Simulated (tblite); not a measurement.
**C7H4FO (charge +1): molecular dynamics (part 1 of 3)**

- system: C7H4FO, charge +1
- method: GFN2-xTB Langevin dynamics, gas phase (tblite 0.8.0)

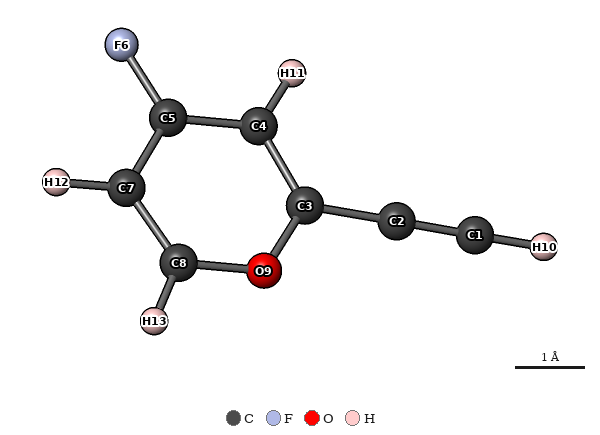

Figure 1. The starting structure (ball-and-stick view, seen at a tilt; atoms are numbered from 1 in the order of the input).

**Input**
```
{"job": {"kind": "md", "xc": "GFN2-xTB", "basis": "xTB", "temperature": 300, "steps": 2000, "every": 50}, "charge": 1, "multiplicity": 1}
C      3.223707    -0.916433     0.010082
C      2.058853    -0.610721     0.018795
C      0.696688    -0.260737     0.029958
C      0.235131     0.961265    -0.452189
C     -1.133073     1.201322    -0.391127
F     -1.618142     2.330085    -0.829555
C     -1.999984     0.228992     0.141862
C     -1.432473    -0.935794     0.583246
O     -0.140769    -1.160983     0.525894
H      4.246003    -1.176651    -0.001708
H      0.919077     1.692026    -0.857670
H     -3.062962     0.405019     0.194977
H     -1.996443    -1.756903     1.009707
```

The first line tells a small driver script what to run in tblite; the rest is the geometry in Å.

Hardware: 1 CPU thread, shared host.

Command:
```bash
OMP_NUM_THREADS=1 python <driver script> task.json out
```

**The program's output**
```
t/fs     T/K      E/eV
    0.0   250.0   -688.00722
   25.0   160.9   -687.70306
   50.0   230.8   -687.71760
   75.0   242.2   -687.84593
  100.0   180.4   -687.73204
  125.0   170.3   -687.63502
  150.0   205.7   -687.61101
  175.0   249.3   -687.58590
  200.0   295.4   -687.63143
  225.0   280.2   -687.61179
  250.0   321.3   -687.61304
  275.0   285.5   -687.62047
  300.0   305.9   -687.53149
  325.0   296.8   -687.38197
  350.0   477.8   -687.59081
  375.0   331.7   -687.38350
  400.0   358.7   -687.58259
  425.0   337.2   -687.52292
  450.0   369.8   -687.64851
  475.0   326.4   -687.70063
  500.0   256.6   -687.70792
  525.0   246.9   -687.69911
  550.0   198.8   -687.76183
  575.0   233.8   -687.72498
  600.0   180.4   -687.77463
  625.0   158.2   -687.65783
  650.0   190.6   -687.60642
  675.0   258.2   -687.66108
  700.0   244.8   -687.60318
  725.0   252.4   -687.68767
  750.0   198.0   -687.72809
  775.0   197.6   -687.73081
  800.0   283.1   -687.62032
  825.0   221.3   -687.63580
  850.0   258.0   -687.66740
  875.0   262.6   -687.62440
  900.0   254.3   -687.75476
  925.0   233.3   -687.57185
  950.0   324.9   -687.73933
  975.0   191.8   -687.70179
 1000.0   207.5   -687.61070
```

**Trajectory as extended XYZ (Å, eV, eV/Å), 41 frames, from step=0 to step=40**
```
13
Properties=species:S:1:pos:R:3:forces:R:3 step=0 time_fs=0.0 energy=-688.00722 temperature=250.0
C     3.2237   -0.9164    0.0101   -0.0024  -0.0028   0.0007
C     2.0589   -0.6107    0.0188    0.0046   0.0032  -0.0049
C     0.6967   -0.2607    0.0300    0.0042  -0.0059  -0.0022
C     0.2351    0.9613   -0.4522    0.0032  -0.0052   0.0041
C    -1.1331    1.2013   -0.3911    0.0051   0.0037  -0.0047
F    -1.6181    2.3301   -0.8296   -0.0033   0.0050   0.0002
C    -2.0000    0.2290    0.1419    0.0024   0.0050  -0.0016
C    -1.4325   -0.9358    0.5832   -0.0007   0.0006  -0.0009
O    -0.1408   -1.1610    0.5259    0.0008   0.0016   0.0001
H     4.2460   -1.1767   -0.0017   -0.0033   0.0024   0.0015
H     0.9191    1.6920   -0.8577   -0.0081  -0.0018   0.0039
H    -3.0630    0.4050    0.1950   -0.0017  -0.0021  -0.0020
H    -1.9964   -1.7569    1.0097   -0.0008  -0.0036   0.0057
13
Properties=species:S:1:pos:R:3:forces:R:3 step=1 time_fs=25.0 energy=-687.70306 temperature=160.9
C     3.2104   -0.9270   -0.0242    0.3011  -0.1052   0.3279
C     2.0572   -0.5951    0.0040   -0.8391   0.2347   0.0307
C     0.6924   -0.2148    0.0169    0.1820  -0.4813  -0.0138
C     0.1876    0.9899   -0.4162    0.1047  -1.1557   0.8453
C    -1.1734    1.1485   -0.3533   -1.2579   0.3659  -0.1844
F    -1.5721    2.2835   -0.8522   -0.8747   0.3907   0.0621
C    -2.0787    0.1910    0.1769    0.0724   0.0823  -0.3304
C    -1.4418   -0.9606    0.5766   -1.1460   0.3480   0.4263
O    -0.1760   -1.1065    0.4707    1.7470  -1.3021   0.2517
H     4.2138   -1.2195    0.1086    0.0839   0.0024  -0.2283
H     0.8063    1.7903   -0.6407    0.9524   1.2224  -0.7712
H    -3.1720    0.2881    0.2481    0.7776   0.2417  -0.1341
H    -1.9127   -1.8027    1.0886   -0.1036   0.1563  -0.2818
13
Properties=species:S:1:pos:R:3:forces:R:3 step=2 time_fs=50.0 energy=-687.71760 temperature=230.8
C     3.1467   -0.9360    0.0877   -0.6372   0.4626  -0.4873
C     2.0153   -0.4979    0.0265    0.3508  -0.9292   0.2772
C     0.6254   -0.2590    0.0790    0.0650   0.8218   0.4540
C     0.1570    1.0174   -0.2981    1.7416   0.3169  -1.3479
C    -1.1877    1.2694   -0.3796   -1.4966  -1.1447   0.6379
F    -1.7483    2.3303   -0.9036    0.5311  -0.2548   0.2612
C    -2.0364    0.2269    0.1305    0.3489  -0.3223   0.1532
C    -1.4743   -0.9540    0.6002   -0.0978   1.1203  -1.0406
O    -0.1857   -1.2038    0.5442    0.2927   0.5825  -0.2366
H     4.1645   -1.1766   -0.0751   -0.0595   0.0184   0.2491
H     0.9199    1.7035   -0.7588   -0.8600  -0.5249   0.7006
H    -3.1160    0.3036    0.1316    0.1210   0.2171  -0.0343
H    -2.0650   -1.7987    0.8737   -0.3000  -0.3637   0.4134
13
Properties=species:S:1:pos:R:3:forces:R:3 step=3 time_fs=75.0 energy=-687.84593 temperature=242.2
C     3.1114   -0.9279    0.1094   -0.4905   0.1588   0.2009
C     1.9561   -0.5614    0.1373    0.8310   0.0098  -0.3145
C     0.5912   -0.2055    0.0805    0.7056   0.2908  -0.0102
C     0.1162    1.0311   -0.3826    1.2284  -0.0715  -0.3121
C    -1.2357    1.2130   -0.4444   -0.6424  -1.4849   0.9757
F    -1.8008    2.2659   -0.8746   -0.3586   1.5842  -0.7259
C    -2.0963    0.2105    0.0832    0.3176  -0.3963  -0.1266
C    -1.5292   -0.9419    0.5496    0.4556  -0.2815   0.5681
O    -0.1912   -1.1429    0.5331   -2.0304   0.0427   0.1286
H     4.1257   -1.2468    0.1650   -0.3285   0.1307  -0.0778
H     0.8116    1.7918   -0.7326   -0.1163  -0.2038   0.0966
H    -3.1618    0.3802    0.0654   -0.0050  -0.0976   0.1026
H    -2.1001   -1.7308    1.0705    0.4335   0.3185  -0.5054
13
Properties=species:S:1:pos:R:3:forces:R:3 step=4 time_fs=100.0 energy=-687.73204 temperature=180.4
C     3.1185   -0.9449    0.2395    0.1708  -0.0023   0.0618
C     1.9776   -0.5877    0.1260   -0.6200   0.9672  -0.0536
C     0.6203   -0.1386    0.0764    0.8935  -0.1636  -0.7507
C     0.1143    1.0271   -0.4982   -0.8238  -0.1039   1.1180
C    -1.2814    1.2143   -0.4230    0.4044  -1.9082   0.0451
F    -1.7779    2.2776   -0.9404   -0.5306   0.7744  -0.1478
C    -2.1548    0.1543    0.0555    0.5397   1.2486  -0.4257
C    -1.5116   -0.9591    0.5272   -0.0769   0.0021  -0.1392
O    -0.1756   -1.0578    0.5169   -1.9926  -1.1910   0.7506
H     4.1210   -1.2478    0.3518    0.0363  -0.0822  -0.0663
H     0.7538    1.8234   -0.7958    0.3024   0.3098  -0.4164
H    -3.2531    0.3104    0.0124    0.9844  -0.2802   0.1408
H    -2.0865   -1.8318    0.8905    0.7125   0.4294  -0.1165
13
Properties=species:S:1:pos:R:3:forces:R:3 step=5 time_fs=125.0 energy=-687.63502 temperature=170.3
C     3.1080   -0.8923    0.4062   -0.7509   0.3534  -0.4812
C     2.0154   -0.4465    0.1428   -0.5387  -0.6386   0.3212
C     0.6127   -0.2196    0.0427    0.4542   1.9434   0.1552
C     0.1113    1.0097   -0.4253   -0.6061  -0.2162  -1.4374
C    -1.2925    1.1829   -0.5500    0.8273  -2.0923   1.9860
F    -1.7834    2.2713   -0.9816   -0.5080   1.0634  -0.6476
C    -2.1448    0.1429   -0.0021    0.6212   1.0634  -0.9122
C    -1.5165   -0.9656    0.4791    0.2753   0.9682  -0.4202
O    -0.2072   -1.0873    0.5518   -0.4194  -1.4934   0.1457
H     4.1031   -1.1952    0.4476    0.5599  -0.0623   0.1745
H     0.7783    1.7017   -0.9499   -0.2305  -0.0865   0.5289
H    -3.2332    0.1651   -0.0213    0.3797   0.2933  -0.1277
H    -2.1370   -1.7729    0.7492   -0.0639  -1.0959   0.7147
13
Properties=species:S:1:pos:R:3:forces:R:3 step=6 time_fs=150.0 energy=-687.61101 temperature=205.7
C     3.0749   -0.7315    0.4341    0.3986   0.2166   0.3176
C     1.9274   -0.4480    0.2159    0.3107  -0.1528   0.2733
C     0.5617   -0.1919    0.1087    0.5913   0.8400  -1.4794
C     0.1097    0.9754   -0.5346    0.7731   0.0897   1.1027
C    -1.2494    1.1561   -0.4746   -0.4728  -0.6039  -1.1192
F    -1.7578    2.2027   -1.0326   -0.5355   0.8329  -0.0755
C    -2.0921    0.1115   -0.0563    1.0184  -0.1105   0.9845
C    -1.5288   -1.0058    0.5139   -0.5303   1.2052  -0.6598
O    -0.2294   -1.1286    0.5185   -0.4021  -1.3464   1.1065
H     4.0863   -0.8162    0.7236    0.0519  -0.1864  -0.2411
H     0.7804    1.7838   -0.8523   -0.2648  -0.5831   0.0503
H    -3.1213    0.2010    0.0517   -1.5838   0.4650  -0.3124
H    -2.2212   -1.7020    0.9623    0.6454  -0.6663   0.0525
13
Properties=species:S:1:pos:R:3:forces:R:3 step=7 time_fs=175.0 energy=-687.58590 temperature=249.3
C     3.1197   -0.6292    0.4191   -0.6378  -0.2011  -0.2818
C     1.9293   -0.4536    0.2743    1.7673  -0.4413   0.0448
C     0.5857   -0.2593    0.0658   -1.5871   2.5974  -0.5681
C     0.0820    0.9706   -0.5130    0.7580  -1.1894   0.3639
C    -1.2825    1.0838   -0.5582   -1.7409   0.9309   0.7511
F    -1.8448    2.2003   -1.0338    0.5276  -0.8343   0.1993
C    -2.1687    0.1604    0.0986   -0.3726  -0.6375  -0.7167
C    -1.5864   -1.0276    0.5165   -0.3504   1.0522   0.3993
O    -0.2510   -1.1335    0.5254   -1.1953  -1.5530   0.3191
H     4.1344   -0.9116    0.4538    0.1027   0.2027   0.1728
H     0.7250    1.7799   -0.8596   -0.1113  -0.4570  -0.0053
H    -3.2934    0.3241    0.1575    1.7006  -0.1124  -0.1933
H    -2.2154   -1.8344    0.9845    1.1391   0.6428  -0.4851
13
Properties=species:S:1:pos:R:3:forces:R:3 step=8 time_fs=200.0 energy=-687.63143 temperature=295.4
C     3.0833   -0.5786    0.4415    1.0878   0.4222   0.3154
C     1.9089   -0.4517    0.2510   -0.2629  -0.2772  -0.1026
C     0.5403   -0.3048    0.1117   -0.7506   1.2914  -0.7210
C     0.0333    0.8993   -0.4276    0.5504   0.3968  -0.7172
C    -1.3253    1.1162   -0.4317   -1.1883   0.6303  -0.8947
F    -1.8708    2.1757   -1.0423    0.8056  -0.6673   0.5528
C    -2.2327    0.1516    0.0523    2.0803  -1.0067   0.3593
C    -1.6177   -0.9947    0.5340    0.4918   0.3424  -0.8476
O    -0.2817   -1.2276    0.5031   -1.9927  -0.0078   0.8613
H     4.1004   -0.4130    0.6727    0.0838  -0.3885  -0.1105
H     0.6576    1.5979   -1.0066   -0.0714  -0.3028   0.7316
H    -3.2717    0.2543   -0.1044   -0.7836   0.0932   0.2805
H    -2.2066   -1.8309    0.8401   -0.0503  -0.5260   0.2927
13
Properties=species:S:1:pos:R:3:forces:R:3 step=9 time_fs=225.0 energy=-687.61179 temperature=280.2
C     3.0306   -0.4511    0.4532    1.1302  -0.6205   0.1023
C     1.8449   -0.4831    0.2946   -1.8674   0.1149   0.2513
C     0.4261   -0.2830    0.1778    1.3817  -1.1922   0.4040
C    -0.0194    0.9064   -0.3410   -0.4705   0.0174   0.4808
C    -1.3878    1.0081   -0.5164    0.7703   1.0161  -0.1177
F    -1.8234    2.1318   -1.0317   -0.5386  -0.3844   0.1901
C    -2.2024   -0.0150   -0.0495   -1.7008   1.0106  -0.4159
C    -1.6986   -1.1605    0.4426    1.6255   0.4802   0.2293
O    -0.3819   -1.2761    0.5483    0.2105  -0.2153  -0.4219
H     4.0607   -0.6930    0.5723   -0.2549   0.3558  -0.0683
H     0.6171    1.7561   -0.3618    0.4936   0.3941  -0.6606
H    -3.2453    0.2191    0.0066   -0.5924  -0.2800  -0.2836
H    -2.2974   -1.9494    0.8193   -0.1872  -0.6967   0.3103
13
Properties=species:S:1:pos:R:3:forces:R:3 step=10 time_fs=250.0 energy=-687.61304 temperature=321.3
C     3.0162   -0.5040    0.5279   -2.7791   0.3003   0.0376
C     1.7924   -0.4925    0.5056    1.3700   0.1029  -0.3551
C     0.3983   -0.3307    0.2627    1.2718  -1.8075   0.5102
C    -0.0634    0.8439   -0.2345   -0.4654   0.9637  -0.9004
C    -1.4257    0.9772   -0.5260    1.0083   0.5975   0.0254
F    -1.8771    2.0775   -1.0403   -0.1016   0.2239  -0.2052
C    -2.2715   -0.0820   -0.2269   -2.1769   1.7204  -0.9336
C    -1.6977   -1.1462    0.3165   -0.3460  -3.6685   0.8543
O    -0.4141   -1.3598    0.4794   -0.1336   0.7978   0.5292
H     4.0295   -0.3103    0.6136    0.8234  -0.2549   0.1044
H     0.6910    1.5407   -0.5294   -0.0192   0.7512   0.0636
H    -3.3590    0.0255   -0.4747    1.0736  -0.3099   0.4945
H    -2.3015   -2.0395    0.6075    0.4748   0.5831  -0.2250
13
Properties=species:S:1:pos:R:3:forces:R:3 step=11 time_fs=275.0 energy=-687.62047 temperature=285.5
C     2.9569   -0.6142    0.6397    1.7290  -0.9151   0.3567
C     1.7638   -0.5470    0.5723   -2.2282   0.2116  -0.6429
C     0.3678   -0.3409    0.2568    0.6588  -1.0707   1.3343
C    -0.0819    0.8955   -0.1903   -0.3839  -0.5383  -0.4924
C    -1.4454    0.9293   -0.5146   -0.7090   1.7399  -0.4892
F    -1.9856    2.0662   -1.0412    0.8785  -1.6526   0.8277
C    -2.3254   -0.1710   -0.3225    2.1355  -0.0097  -0.2827
C    -1.7412   -1.3341    0.1156    0.8026   0.1855   0.8362
O    -0.4605   -1.3966    0.5051   -0.0325   1.3670  -1.2266
H     3.9801   -0.9520    0.7852   -0.8818   0.6502  -0.1295
H     0.6773    1.6643   -0.3749   -0.7281  -0.1067   0.0635
H    -3.2968   -0.1182   -0.7105   -1.1577   0.0465  -0.1266
H    -2.2530   -2.2768    0.2763   -0.0832   0.0925  -0.0285
13
Properties=species:S:1:pos:R:3:forces:R:3 step=12 time_fs=300.0 energy=-687.53149 temperature=305.9
C     2.8085   -0.7710    0.8077   -1.9012   0.6249  -0.7031
C     1.6548   -0.5449    0.4851    2.2320  -0.1821   1.4069
C     0.3041   -0.3151    0.3714   -0.9810  -0.5843  -1.5067
C    -0.2144    0.8523   -0.1822    0.7516  -0.0530   1.5453
C    -1.5571    0.8357   -0.4846    0.0883   2.6887  -1.3133
F    -1.9876    2.0301   -0.9169   -0.4431  -0.9371   0.2536
C    -2.3314   -0.2926   -0.5261   -0.0976  -1.8273   1.1863
C    -1.7056   -1.4174    0.0311   -0.6780   0.4400  -0.1252
O    -0.4828   -1.4020    0.4536    0.6254   0.2218   0.0844
H     3.8353   -0.7380    0.8909    1.0078  -0.3162   0.1642
H     0.3479    1.7869   -0.1169   -0.1584  -0.3702  -0.4053
H    -3.3779   -0.3054   -0.7627   -0.0914   0.0455  -0.3052
H    -2.1321   -2.4031    0.2157   -0.3544   0.2493  -0.2818
```

Cost: the tblite run behind this (13 atoms in its input) took 22 s of wall time on one thread of AMD EPYC, with a peak memory of 0.18 GiB. The machine was shared with other jobs, which can slow a run.
